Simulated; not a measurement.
Geometry relaxation of CH8OSi2 (part 2 of 2)

The same run, continued: CH8OSi2; RKS PBE0-D4/def2-TZVP. The geometry is a transition state displaced along its imaginary mode. The reaction was set up to form O2–H4 and to break Si1–O2 and C3–H4 (atoms counted from 1 in the order of the input); sticks are drawn by distance alone.

Geometry of the input (Å):
```
Si -0.2759  0.2116  -0.6468
O  0.4512  1.4865  1.0368
C  1.3009  0.2498  -1.2773
H  1.0808  1.4508  0.6305
H  -1.3111  1.2264  -1.0125
Si -1.0838  -1.5338  0.6686
H  0.0540  2.3821  0.9922
H  1.5841  0.9463  -2.0549
H  1.9885  -0.5700  -1.0965
H  -1.9462  -1.1282  1.8147
H  0.0563  -2.3373  1.1863
H  -1.8988  -2.3843  -0.2409
```

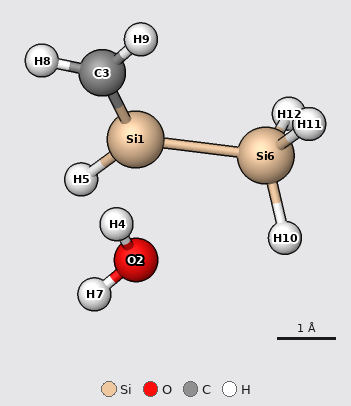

The geometry at step 14 of the log (ball-and-stick view, seen at a tilt; atoms are numbered from 1 in the order of the input).

Trajectory as extended XYZ, continued
```
12
Properties=species:S:1:pos:R:3:forces:R:3 step=6 energy=-18959.80761 accepted=F
Si   -0.1855    0.2396   -0.6492   -0.8176  -0.0684  -0.0703
O     0.1958    1.5502    1.2239    0.0950  -0.0228   0.1002
C     1.3063    0.1181   -1.4537    0.2536  -0.0025  -0.1308
H     1.0765    1.5364    0.8217    0.2702   0.0881   0.1118
H    -1.1649    1.2948   -1.0341    0.0489  -0.0948  -0.1016
Si   -1.0475   -1.5248    0.6024   -0.0199  -0.1353   0.2907
H    -0.0943    2.4694    1.1981   -0.0801  -0.0154  -0.0501
H     1.6266    0.8243   -2.2102    0.0609   0.0786   0.0399
H     1.9780   -0.7110   -1.2731    0.0518  -0.0472   0.0087
H    -1.8391   -1.0160    1.7568   -0.0024   0.0541  -0.0379
H     0.0844   -2.3144    1.1602    0.0302   0.0005  -0.0528
H    -1.9362   -2.4667   -0.1426    0.1094   0.1651  -0.1077
12
Properties=species:S:1:pos:R:3:forces:R:3 step=7 energy=-18959.85703
Si   -0.2315    0.2313   -0.6497   -0.0795  -0.0790  -0.0701
O     0.2506    1.5453    1.1969    0.0961   0.0808   0.0402
C     1.2811    0.1153   -1.4404   -0.0083   0.0574  -0.0086
H     1.1620    1.5793    0.8615   -0.0839  -0.0009   0.0418
H    -1.2220    1.2564   -1.0736    0.0185   0.0056   0.0010
Si   -1.0491   -1.5287    0.6316   -0.0070  -0.0023   0.0115
H    -0.0883    2.4486    1.1640    0.0106  -0.0415  -0.0086
H     1.6197    0.8408   -2.1718    0.0094  -0.0051  -0.0121
H     1.9535   -0.7128   -1.2538    0.0315  -0.0291   0.0081
H    -1.8707   -1.0359    1.7698    0.0025   0.0058  -0.0013
H     0.0945   -2.3153    1.1648    0.0047  -0.0015  -0.0050
H    -1.8997   -2.4245   -0.1990    0.0054   0.0099   0.0032
12
Properties=species:S:1:pos:R:3:forces:R:3 step=8 energy=-18959.86134
Si   -0.2373    0.2129   -0.6753   -0.0612  -0.0054  -0.0111
O     0.2448    1.5497    1.2203    0.0532  -0.0130   0.0519
C     1.2863    0.1160   -1.4463   -0.0079   0.0167  -0.0175
H     1.1510    1.5735    0.8756   -0.0463   0.0166   0.0200
H    -1.2126    1.2636   -1.0735    0.0167  -0.0383  -0.0281
Si   -1.0510   -1.5325    0.6286    0.0032   0.0130   0.0143
H    -0.0965    2.4484    1.1562    0.0109   0.0227  -0.0067
H     1.6247    0.8432   -2.1762    0.0132   0.0001   0.0029
H     1.9639   -0.7073   -1.2529    0.0136  -0.0151  -0.0115
H    -1.8507   -1.0189    1.7729   -0.0009   0.0003  -0.0074
H     0.0969   -2.3193    1.1524   -0.0002  -0.0037  -0.0096
H    -1.9195   -2.4295   -0.1817    0.0058   0.0061   0.0028
12
Properties=species:S:1:pos:R:3:forces:R:3 step=9 energy=-18959.86578
Si   -0.2402    0.1924   -0.7123   -0.0662  -0.0013  -0.0083
O     0.2365    1.5717    1.2814   -0.0468  -0.0068   0.0260
C     1.2867    0.0994   -1.4754   -0.0520   0.0377   0.0057
H     1.1388    1.5864    0.9351    0.0099   0.0229  -0.0117
H    -1.2087    1.2491   -1.1129    0.0375  -0.0355  -0.0036
Si   -1.0500   -1.5325    0.6206    0.0099   0.0189   0.0346
H    -0.1044    2.4675    1.1853    0.0370  -0.0073   0.0017
H     1.6306    0.8299   -2.1986    0.0148   0.0139  -0.0083
H     1.9705   -0.7134   -1.2670    0.0444  -0.0478  -0.0034
H    -1.8251   -0.9953    1.7714    0.0049  -0.0067  -0.0210
H     0.1038   -2.3186    1.1328   -0.0048  -0.0037  -0.0083
H    -1.9386   -2.4366   -0.1601    0.0114   0.0158  -0.0035
12
Properties=species:S:1:pos:R:3:forces:R:3 step=10 energy=-18959.86671
Si   -0.2469    0.1771   -0.7323   -0.0279   0.0222  -0.0068
O     0.2318    1.5879    1.3102   -0.0654   0.0002   0.0141
C     1.2874    0.0961   -1.4828   -0.0357  -0.0022   0.0221
H     1.1264    1.5806    0.9462    0.0222   0.0276  -0.0151
H    -1.2099    1.2385   -1.1327    0.0340  -0.0337   0.0091
Si   -1.0477   -1.5345    0.6221   -0.0063   0.0121   0.0094
H    -0.0964    2.4864    1.1967    0.0459  -0.0273   0.0029
H     1.6367    0.8350   -2.1956    0.0021  -0.0060  -0.0075
H     1.9715   -0.7195   -1.2774    0.0175   0.0065  -0.0023
H    -1.8154   -0.9879    1.7733    0.0138  -0.0081  -0.0267
H     0.1063   -2.3252    1.1269   -0.0064   0.0050  -0.0072
H    -1.9439   -2.4345   -0.1545    0.0062   0.0038   0.0081
12
Properties=species:S:1:pos:R:3:forces:R:3 step=12 energy=-18959.86732
Si   -0.2515    0.1746   -0.7384   -0.0254   0.0167  -0.0099
O     0.2299    1.5882    1.3112   -0.0297   0.0141   0.0086
C     1.2846    0.0952   -1.4834    0.0047  -0.0080   0.0109
H     1.1239    1.5768    0.9452    0.0127   0.0092  -0.0097
H    -1.2154    1.2278   -1.1513    0.0132  -0.0122   0.0079
Si   -1.0479   -1.5328    0.6208   -0.0072  -0.0014   0.0070
H    -0.0797    2.4962    1.2244    0.0175  -0.0246   0.0001
H     1.6310    0.8285   -2.2035    0.0009  -0.0032   0.0006
H     1.9761   -0.7114   -1.2660    0.0054   0.0066  -0.0077
H    -1.8171   -0.9861    1.7697    0.0080  -0.0036  -0.0104
H     0.1081   -2.3206    1.1248   -0.0027   0.0046  -0.0008
H    -1.9421   -2.4364   -0.1534    0.0027   0.0019   0.0034
12
Properties=species:S:1:pos:R:3:forces:R:3 step=13 energy=-18959.86742
Si   -0.2556    0.1714   -0.7456   -0.0049   0.0057   0.0004
O     0.2309    1.5849    1.3153    0.0028   0.0065  -0.0029
C     1.2859    0.0971   -1.4799    0.0109  -0.0176  -0.0064
H     1.1188    1.5748    0.9335    0.0003  -0.0033   0.0006
H    -1.2157    1.2262   -1.1586   -0.0023   0.0000   0.0000
Si   -1.0487   -1.5319    0.6196   -0.0048  -0.0032   0.0033
H    -0.0769    2.4939    1.2384   -0.0013  -0.0042   0.0017
H     1.6320    0.8281   -2.2025    0.0011   0.0024   0.0053
H     1.9781   -0.7091   -1.2623   -0.0029   0.0122  -0.0029
H    -1.8139   -0.9803    1.7678   -0.0004  -0.0014  -0.0002
H     0.1097   -2.3162    1.1226   -0.0004   0.0019   0.0001
H    -1.9447   -2.4391   -0.1481    0.0018   0.0010   0.0010
12
Properties=species:S:1:pos:R:3:forces:R:3 step=14 energy=-18959.86743
Si   -0.2570    0.1706   -0.7471   -0.0002   0.0003   0.0018
O     0.2328    1.5827    1.3141    0.0119   0.0038  -0.0048
C     1.2846    0.0964   -1.4814    0.0156  -0.0018   0.0094
H     1.1192    1.5733    0.9282   -0.0062  -0.0051   0.0043
H    -1.2171    1.2252   -1.1598   -0.0042   0.0030  -0.0031
Si   -1.0499   -1.5315    0.6199   -0.0007  -0.0046  -0.0022
H    -0.0749    2.4918    1.2404   -0.0047   0.0018   0.0019
H     1.6332    0.8314   -2.1987   -0.0036  -0.0026  -0.0031
H     1.9798   -0.7062   -1.2597   -0.0062   0.0044  -0.0074
H    -1.8151   -0.9796    1.7676   -0.0022   0.0015   0.0015
H     0.1094   -2.3140    1.1234    0.0001   0.0001   0.0010
H    -1.9450   -2.4402   -0.1468    0.0005  -0.0007   0.0008
12
Properties=species:S:1:pos:R:3:forces:R:3 step=15 energy=-18959.86742 accepted=F
Si   -0.2588    0.1716   -0.7448    0.0007  -0.0003  -0.0049
O     0.2387    1.5896    1.3176   -0.0079  -0.0087   0.0021
C     1.2823    0.0964   -1.4805   -0.0036  -0.0011  -0.0013
H     1.1253    1.5737    0.9334    0.0023  -0.0001  -0.0045
H    -1.2192    1.2259   -1.1589    0.0019   0.0020   0.0048
Si   -1.0520   -1.5336    0.6191    0.0032  -0.0019   0.0032
H    -0.0656    2.4994    1.2386    0.0007   0.0038  -0.0003
H     1.6288    0.8304   -2.2000   -0.0016  -0.0001   0.0003
H     1.9756   -0.7088   -1.2644    0.0028   0.0006   0.0027
H    -1.8298   -0.9876    1.7615    0.0025   0.0033  -0.0021
H     0.1098   -2.3071    1.1309   -0.0021   0.0001   0.0016
H    -1.9350   -2.4501   -0.1524    0.0011   0.0022  -0.0018
12
Properties=species:S:1:pos:R:3:forces:R:3 step=16 energy=-18959.86747
Si   -0.2575    0.1713   -0.7459    0.0006   0.0004  -0.0011
O     0.2346    1.5846    1.3154    0.0006  -0.0029   0.0003
C     1.2840    0.0974   -1.4806    0.0027  -0.0025   0.0004
H     1.1209    1.5707    0.9299    0.0022  -0.0011  -0.0004
H    -1.2177    1.2262   -1.1583   -0.0010   0.0004   0.0001
Si   -1.0504   -1.5323    0.6199   -0.0007  -0.0001   0.0000
H    -0.0702    2.4944    1.2396   -0.0022   0.0026   0.0003
H     1.6305    0.8312   -2.2003   -0.0013   0.0005   0.0004
H     1.9781   -0.7069   -1.2630   -0.0005   0.0020  -0.0008
H    -1.8226   -0.9816    1.7637   -0.0004   0.0003  -0.0001
H     0.1094   -2.3103    1.1294   -0.0006   0.0007   0.0004
H    -1.9391   -2.4448   -0.1497    0.0006  -0.0002   0.0006
12
Properties=species:S:1:pos:R:3:forces:R:3 step=17 energy=-18959.86748
Si   -0.2580    0.1712   -0.7463    0.0017  -0.0007  -0.0018
O     0.2362    1.5835    1.3158   -0.0010  -0.0033   0.0008
C     1.2838    0.0982   -1.4808   -0.0009  -0.0014  -0.0012
H     1.1221    1.5690    0.9295    0.0016  -0.0006  -0.0011
H    -1.2186    1.2257   -1.1588   -0.0001   0.0010   0.0007
Si   -1.0510   -1.5321    0.6200    0.0006   0.0002   0.0010
H    -0.0681    2.4936    1.2406   -0.0013   0.0024   0.0002
H     1.6294    0.8322   -2.2007   -0.0012   0.0011   0.0007
H     1.9784   -0.7057   -1.2639    0.0007  -0.0001   0.0007
H    -1.8262   -0.9809    1.7616   -0.0003   0.0006  -0.0002
H     0.1090   -2.3076    1.1328   -0.0005   0.0004   0.0006
H    -1.9369   -2.4472   -0.1497    0.0006   0.0003  -0.0003
12
Properties=species:S:1:pos:R:3:forces:R:3 step=19 energy=-18959.86752
Si   -0.2589    0.1706   -0.7486    0.0045  -0.0031  -0.0021
O     0.2415    1.5757    1.3181   -0.0020  -0.0007   0.0007
C     1.2826    0.1006   -1.4843   -0.0096   0.0056  -0.0029
H     1.1251    1.5611    0.9264   -0.0015   0.0023   0.0001
H    -1.2199    1.2260   -1.1585    0.0017   0.0003   0.0006
Si   -1.0525   -1.5299    0.6211    0.0012   0.0012   0.0023
H    -0.0621    2.4866    1.2485    0.0025  -0.0021  -0.0005
H     1.6246    0.8364   -2.2040   -0.0002   0.0011   0.0005
H     1.9796   -0.7018   -1.2705    0.0027  -0.0060   0.0037
H    -1.8430   -0.9745    1.7503    0.0013  -0.0011  -0.0020
H     0.1073   -2.2937    1.1520   -0.0019   0.0013  -0.0005
H    -1.9244   -2.4571   -0.1502    0.0012   0.0011   0.0000
12
Properties=species:S:1:pos:R:3:forces:R:3 step=20 energy=-18959.86752
Si   -0.2591    0.1706   -0.7500    0.0043  -0.0018  -0.0005
O     0.2432    1.5719    1.3194   -0.0005   0.0011  -0.0002
C     1.2819    0.1005   -1.4868   -0.0079   0.0065  -0.0017
H     1.1261    1.5592    0.9259   -0.0030   0.0022   0.0012
H    -1.2192    1.2273   -1.1582    0.0013  -0.0002   0.0007
Si   -1.0526   -1.5283    0.6217    0.0000  -0.0016   0.0015
H    -0.0615    2.4826    1.2529    0.0032  -0.0032  -0.0004
H     1.6232    0.8375   -2.2058    0.0000  -0.0007  -0.0006
H     1.9792   -0.7020   -1.2744    0.0017  -0.0046   0.0033
H    -1.8499   -0.9719    1.7458    0.0023  -0.0009  -0.0035
H     0.1070   -2.2869    1.1603   -0.0027   0.0022  -0.0014
H    -1.9182   -2.4606   -0.1507    0.0014   0.0011   0.0016
12
Properties=species:S:1:pos:R:3:forces:R:3 step=21 energy=-18959.86753
Si   -0.2588    0.1710   -0.7508    0.0019  -0.0021  -0.0007
O     0.2434    1.5693    1.3209    0.0018   0.0014  -0.0012
C     1.2812    0.1000   -1.4892   -0.0034   0.0049  -0.0010
H     1.1263    1.5582    0.9274   -0.0035   0.0018   0.0020
H    -1.2183    1.2288   -1.1581    0.0002  -0.0009  -0.0002
Si   -1.0524   -1.5272    0.6217   -0.0007  -0.0013   0.0028
H    -0.0618    2.4800    1.2566    0.0023  -0.0027  -0.0004
H     1.6218    0.8365   -2.2089    0.0014  -0.0008   0.0008
H     1.9789   -0.7022   -1.2762   -0.0008  -0.0023   0.0005
H    -1.8533   -0.9692    1.7423    0.0017  -0.0018  -0.0026
H     0.1073   -2.2823    1.1649   -0.0026   0.0019  -0.0014
H    -1.9144   -2.4630   -0.1505    0.0018   0.0018   0.0013
```

Key numbers

| quantity | value |
| --- | --- |
| outcome | converged |
| total energy | −18959.8676 eV |
| mean-field energy | −18959.6482 eV |
| dispersion energy | −0.2193 eV |
| SCF solution under orbital rotations | stable |
| largest force (length of the vector) at the end | 0.006 eV/Å |
| dipole moment | 2.33 D |
| hardware | 4 threads of Arm Neoverse V2, 23 GiB of memory available, shared host |
| wall time | 56 s (CPU time 3.5 min) |
| peak memory | 0.45 GiB |
